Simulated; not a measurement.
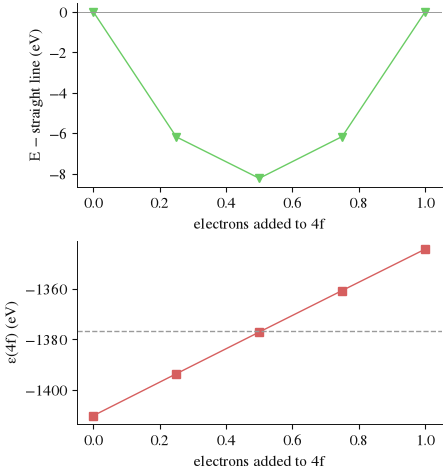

The calculation used the in-house radial solver at this level: scalar-relativistic Kohn-Sham, LDA (Slater exchange, Perdew-Wang correlation), spin-unpolarised, spherical densities, point nucleus. The occupation of the 4f shell is varied from Am³³⁺ ([Kr] 4d10 4f13 5s2 5p1) to Am³²⁺ ([Kr] 4d10 4f14 5s2 5p1), with spherical fractional occupations. The plot shows the total energy less the straight line between the end points, and the eigenvalue of 4f (the dashed line is minus the energy to take the whole electron out).

Question: Is the energy convex or concave in the occupation, and by how much?

Answer: The curve is convex (below the straight line), with the largest deviation among the points computed, −8.23 eV, at 0.5. The end points differ by 1377 eV, the energy to take the electron out. The eigenvalue, which is the slope of the energy (Janak's theorem), moves from −1410 eV at 0 to −1344 eV at 1; for a straight line it would stay constant, and a parabola would sag by an eighth of this change, scaled to a whole electron, 8.24 eV. Convexity is the mark of the delocalisation error, which puts fractional charges too low; for p, d and f shells the spherical spreading of the fraction adds to it. The shell lies under occupied ones, so the straight line is a guide here rather than an exact condition.

Time and hardware: 5 timed runs behind this took 0.1 s of wall time each, on one thread (processor not recorded).
